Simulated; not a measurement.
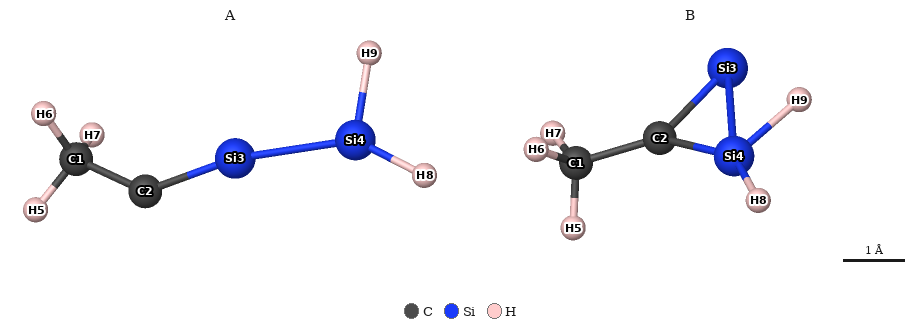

Two geometries of C2H5Si2 (charge +1), drawn at one scale. One is the start of a relaxation, the other its converged end. The picture is a ball-and-stick view, seen at a tilt.

Level of theory: RKS PBE0-D4/def2-TZVP. Set-up: force threshold 0.005 eV/Å; at most 200 steps.

Which one is relaxed?

Structure B is the relaxed one. The energy falls by 3.173 eV in 56 accepted moves (60 points after the start). The largest force component goes from 1.9 to 0.0017 eV/Å. The line search rejected the trial steps at points 32, 36, 41, 42 of the run. H8 moves most after the best rigid fit: 2.14 Å. Largest moves by element: H 2.14 Å, Si 2.12 Å, C 1.27 Å. Near-neighbour distances that change, for instance: C2–Si4 3.961 → 1.718 Å, Si3–H9 2.952 → 1.924 Å, Si3–Si4 2.249 → 2.462 Å, C2–Si3 1.729 → 1.820 Å. New bonds form: C2–Si4 (3.96 → 1.72 Å). Among the angles between lasting bonds that change: C2–Si3–Si4 169.1° → 44.2°, Si3–Si4–H9 102.9° → 51.4°, Si3–Si4–H8 148.2° → 165.6°. Groups turn about C1–C2 by about 60°. The run took 3.6 min on 2 threads of Intel Xeon 6975P-C, on a shared host.
